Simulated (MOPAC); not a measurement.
**Frequency calculation, with input and output: C2H4Ge (part 1 of 2)**

C2H4Ge, computed with PM7, closed shell, dispersion built in (MOPAC 23.2.5).

The geometry was optimised with PM7.

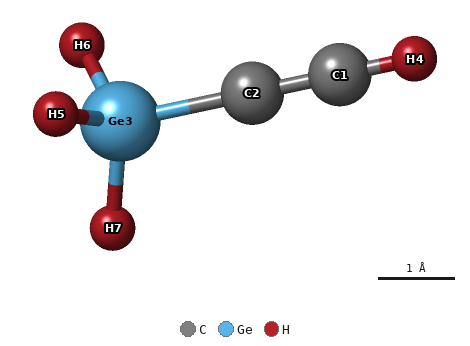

Fig. 1: The input geometry (ball-and-stick view, seen at a tilt; atoms are numbered from 1 in the order of the input). Sticks mark near contacts. Bond lengths as drawn: C–C 1.21 Å, C–Ge 1.83 Å, C–H 1.03 Å and Ge–H 1.52 Å.

**The input (c2h4ge.mop)**
```
PM7 FORCE THERMO(298,398,100) AUX(PRECISION=6) T=10M THREADS=1
C2H4Ge

C -0.791378 1 -1.806899 1 0.130284 1
C -0.300536 1 -0.704830 1 0.048528 1
Ge 0.440743 1 0.960719 1 -0.074909 1
H -1.209682 1 -2.745998 1 0.199929 1
H 0.128281 1 1.558108 1 -1.440380 1
H -0.135757 1 1.857181 1 1.012774 1
H 1.950306 1 0.861476 1 0.099438 1
```

Machine: 1 thread of Arm Neoverse N1, 90 GiB of memory available, shared host.

Launched with:
```bash
mopac c2h4ge.mop
```

**The program's output**
```
MOPAC v23.2.5
PM7 CALCULATION RESULTS

 *  PM7        - The PM7 Hamiltonian to be used
 *  FORCE      - FORCE CALCULATION SPECIFIED
 *  THREADS=1  - MULTI-THREADING NOT USED
 *  AUX        - OUTPUT AUXILIARY INFORMATION
 *  THERMO     - THERMODYNAMIC QUANTITIES TO BE CALCULATED
PM7 FORCE THERMO(298,398,100) AUX(PRECISION=6) T=10M THREADS=1
 C2H4Ge

   ATOM   CHEMICAL          X               Y               Z
  NUMBER   SYMBOL      (ANGSTROMS)     (ANGSTROMS)     (ANGSTROMS)

     1       C         -0.79137800  *  -1.80689900  *   0.13028400  *
     2       C         -0.30053600  *  -0.70483000  *   0.04852800  *
     3      Ge          0.44074300  *   0.96071900  *  -0.07490900  *
     4       H         -1.20968200  *  -2.74599800  *   0.19992900  *
     5       H          0.12828100  *   1.55810800  *  -1.44038000  *
     6       H         -0.13575700  *   1.85718100  *   1.01277400  *
     7       H          1.95030600  *   0.86147600  *   0.09943800  *

          CARTESIAN COORDINATES

    NO.       ATOM           X           Y           Z

     1         C         -0.7914     -1.8069      0.1303
     2         C         -0.3005     -0.7048      0.0485
     3        Ge          0.4407      0.9607     -0.0749
     4         H         -1.2097     -2.7460      0.1999
     5         H          0.1283      1.5581     -1.4404
     6         H         -0.1358      1.8572      1.0128
     7         H          1.9503      0.8615      0.0994

           Empirical Formula: C2 H4 Ge  =     7 atoms

      MOLECULAR POINT GROUP   :   C3v

      RHF CALCULATION, NO. OF DOUBLY OCCUPIED LEVELS = 8

          HEAT OF FORMATION =      77.352550 KCALS/MOLE

          CARTESIAN COORDINATE DERIVATIVES

   NUMBER  ATOM         X            Y            Z

     1       C      0.005338     0.000570     0.002663
     2       C     -0.006067    -0.006838     0.000900
     3      Ge      0.004678     0.005304    -0.000004
     4       H      0.001577     0.004626    -0.001784
     5       H     -0.001031    -0.006308     0.004527
     6       H     -0.006405     0.002701     0.000758
     7       H      0.001910    -0.000056    -0.007060

 DIPOLE           X         Y         Z       TOTAL
 POINT-CHG.     1.498     0.001    -0.000     1.498
 HYBRID        -0.611    -0.000    -0.000     0.611
 SUM            0.886     0.001    -0.000     0.886

          GRADIENT NORM =   0.01900

          MOLECULAR WEIGHT =  100.64

          ROTATIONAL CONSTANTS IN CM(-1)

          A =    2.70777772   B =    0.12536309   C =    0.12536241

           PRINCIPAL MOMENTS OF INERTIA IN UNITS OF 10**(-40)*GRAM-CM**2

          A =       10.3379   B =      223.2934   C =      223.2946

          ORIENTATION OF MOLECULE IN FORCE CALCULATION

    NO.       ATOM         X         Y         Z

     1          C      -2.4306   -0.0004    0.0000
     2          C      -1.2214   -0.0004    0.0000
     3         Ge       0.6058    0.0001    0.0000
     4          H      -3.4610   -0.0003   -0.0000
     5          H       1.1158    0.2308   -1.4162
     6          H       1.1153    1.1115    0.9079
     7          H       1.1164   -1.3415    0.5083

    FIRST DERIVATIVES WILL BE USED IN THE CALCULATION OF SECOND DERIVATIVES

          ESTIMATED TIME TO COMPLETE CALCULATION =        0.00 SECONDS

    FOR POINT-GROUP C3v  THERE ARE   6 UNIQUE SYMMETRY FUNCTIONS.

 STEP:   1 TIME =     0.00 SECS, INTEGRAL =      0.00 TIME LEFT:    600.00
 STEP:   2 TIME =     0.00 SECS, INTEGRAL =      0.00 TIME LEFT:    600.00
 STEP:   3 TIME =     0.01 SECS, INTEGRAL =      0.01 TIME LEFT:    599.99
 STEP:   4 TIME =     0.00 SECS, INTEGRAL =      0.01 TIME LEFT:    599.99
 STEP:   5 TIME =     0.01 SECS, INTEGRAL =      0.02 TIME LEFT:    599.98
 STEP:   6 TIME =     0.00 SECS, INTEGRAL =      0.02 TIME LEFT:    599.98
 STEP:   7 TIME =     0.00 SECS, INTEGRAL =      0.02 TIME LEFT:    599.98
 STEP:   8 TIME =     0.01 SECS, INTEGRAL =      0.02 TIME LEFT:    599.98
 STEP:   9 TIME =     0.00 SECS, INTEGRAL =      0.02 TIME LEFT:    599.98
 STEP:  10 TIME =     0.01 SECS, INTEGRAL =      0.03 TIME LEFT:    599.97
 STEP:  11 TIME =     0.00 SECS, INTEGRAL =      0.03 TIME LEFT:    599.97
 STEP:  12 TIME =     0.01 SECS, INTEGRAL =      0.04 TIME LEFT:    599.96
 STEP:  13 TIME =     0.00 SECS, INTEGRAL =      0.04 TIME LEFT:    599.96
 STEP:  14 TIME =     0.00 SECS, INTEGRAL =      0.04 TIME LEFT:    599.96
 STEP:  15 TIME =     0.01 SECS, INTEGRAL =      0.05 TIME LEFT:    599.95
 STEP:  16                       INTEGRAL =      0.05 TIME LEFT:    599.95
 STEP:  17                       INTEGRAL =      0.05 TIME LEFT:    599.95
 STEP:  18                       INTEGRAL =      0.05 TIME LEFT:    599.95
 STEP:  19                       INTEGRAL =      0.05 TIME LEFT:    599.95
 STEP:  20                       INTEGRAL =      0.05 TIME LEFT:    599.95
 STEP:  21                       INTEGRAL =      0.05 TIME LEFT:    599.95

(To convert to Hartree/Bohr^2, multiply by (10^(-21) x N x a0^2)/(4.184 x 627.51) =  0.0642)

           FORCE MATRIX IN MILLIDYNES/ANGSTROM

                  C  1       C  2      Ge  3       H  4       H  5       H  6
 ------------------------------------------------------------------------------
     C    1  21.621895
     C    2  17.418704  20.759325
    Ge    3   0.284969   2.212856   5.438517
     H    4   3.944520   0.596914   0.074541   4.430763
     H    5   0.017378   0.348743   1.912716   0.013896   2.486223
     H    6   0.017250   0.348836   1.912752   0.014197   0.293901   2.486223
     H    7   0.017262   0.348779   1.912831   0.014283   0.294067   0.293901

                  H  7
 ------------------
     H    7   2.486223

          HEAT OF FORMATION =      77.352550 KCALS/MOLE

          ZERO POINT ENERGY      24.963 KCAL/MOL

           NORMAL COORDINATE ANALYSIS (Total motion = 1 Angstrom)

   Root No.       1         2         3         4         5         6         7         8

                 1 E       1 E       1 A1      2 E       2 E       2 A1      3 E       3 E

                 274.1     274.1     496.8     531.2     531.2     756.2     776.8     776.8

           1    0.0000    0.0000    0.2014   -0.0000   -0.0000   -0.0277   -0.0000   -0.0000
           2   -0.0057   -0.0748    0.0000    0.0053    0.0102   -0.0000    0.0002    0.0010
           3   -0.0747    0.0057    0.0000   -0.0102    0.0052    0.0000    0.0010   -0.0002
           4   -0.0000   -0.0000    0.1849    0.0000    0.0000   -0.0221    0.0000    0.0000
           5    0.0105    0.1382    0.0000   -0.0348   -0.0674   -0.0000   -0.0033   -0.0130
           6    0.1380   -0.0105    0.0000    0.0675   -0.0347    0.0000   -0.0129    0.0033
           7    0.0000    0.0000   -0.0712   -0.0000   -0.0000   -0.0035    0.0000    0.0000
           8   -0.0003   -0.0033   -0.0000    0.0076    0.0146   -0.0000   -0.0013   -0.0054
           9   -0.0033    0.0003   -0.0000   -0.0146    0.0075   -0.0000   -0.0053    0.0013
          10    0.0000    0.0000    0.2049   -0.0000   -0.0000   -0.0290   -0.0000   -0.0000
          11   -0.0177   -0.2336    0.0000    0.0350    0.0677   -0.0000    0.0036    0.0144
          12   -0.2332    0.0177    0.0000   -0.0678    0.0349    0.0000    0.0144   -0.0036
          13   -0.2278    0.0552    0.1074    0.2985   -0.0970    0.2913   -0.1981    0.0860
          14   -0.0076   -0.0955   -0.0053   -0.0802   -0.1767   -0.0150    0.1671    0.3662
          15   -0.0930    0.0067    0.0329    0.1163   -0.0709    0.0921   -0.0227    0.0813
          16    0.1616    0.1700    0.1075   -0.0651    0.3067    0.2913    0.1732    0.1292
          17   -0.0059   -0.0941   -0.0258   -0.0995   -0.1272   -0.0722   -0.1866    0.1824
          18   -0.0942    0.0084   -0.0211    0.1658   -0.0517   -0.0591    0.1603   -0.2740
          19    0.0662   -0.2251    0.1074   -0.2334   -0.2096    0.2913    0.0248   -0.2153
          20   -0.0079   -0.0933    0.0312   -0.0471   -0.1354    0.0873    0.1487   -0.0335
          21   -0.0952    0.0064   -0.0118    0.1577   -0.1040   -0.0331    0.3752    0.0628

   Root No.       9        10        11        12        13        14        15

                 4 E       4 E       5 E       5 E       3 A1      4 A1      5 A1

                 899.8     899.8    1975.3    1975.3    2182.6    2249.9    2861.8

           1    0.0000    0.0000   -0.0000   -0.0000    0.0476   -0.0927   -0.1069
           2   -0.0741   -0.0972    0.0002    0.0000    0.0000   -0.0000   -0.0000
           3   -0.0972    0.0741   -0.0000    0.0002    0.0000    0.0000    0.0000
           4   -0.0000   -0.0000    0.0000    0.0000   -0.0544    0.1228    0.0381
           5    0.0306    0.0401   -0.0040   -0.0013   -0.0000    0.0000    0.0000
           6    0.0401   -0.0306    0.0012   -0.0043    0.0000   -0.0000    0.0000
           7   -0.0000   -0.0000    0.0000    0.0000    0.0030    0.0006   -0.0002
           8    0.0003    0.0004   -0.0077   -0.0026    0.0000   -0.0000    0.0000
           9    0.0004   -0.0003    0.0023   -0.0083   -0.0000   -0.0000   -0.0000
          10   -0.0001   -0.0001   -0.0000   -0.0000    0.0970   -0.2102    0.8402
          11    0.4961    0.6512    0.0029    0.0010    0.0000   -0.0000    0.0001
          12    0.6512   -0.4961   -0.0009    0.0032    0.0000    0.0000   -0.0000
          13    0.0017   -0.0018    0.0800   -0.1766   -0.0760   -0.0627   -0.0025
          14   -0.0020   -0.0015   -0.0048   -0.0918   -0.0410   -0.0291   -0.0007
          15    0.0007   -0.0014   -0.2054    0.4369    0.2516    0.1783    0.0042
          16   -0.0024   -0.0006    0.1002    0.1638   -0.0760   -0.0627   -0.0025
          17    0.0015   -0.0013    0.1739    0.3365   -0.1974   -0.1399   -0.0033
          18    0.0005    0.0021    0.1873    0.2421   -0.1613   -0.1143   -0.0027
          19    0.0007    0.0024   -0.1803    0.0128   -0.0761   -0.0627   -0.0025
          20   -0.0004    0.0016    0.4247   -0.0464    0.2384    0.1689    0.0040
          21   -0.0024    0.0002   -0.1638   -0.0314   -0.0903   -0.0640   -0.0015

           MASS-WEIGHTED COORDINATE ANALYSIS (NORMAL COORDINATES)

   Root No.       1         2         3         4         5         6         7         8

                 1 E       1 E       1 A1      2 E       2 E       2 A1      3 E       3 E

                 274.1     274.1     496.8     531.2     531.2     756.2     776.8     776.8
```

The MOPAC run behind this (7 atoms in its input) needed 0.08 s of wall time on one thread of Arm Neoverse N1. The machine was shared with other jobs, which can slow a run.
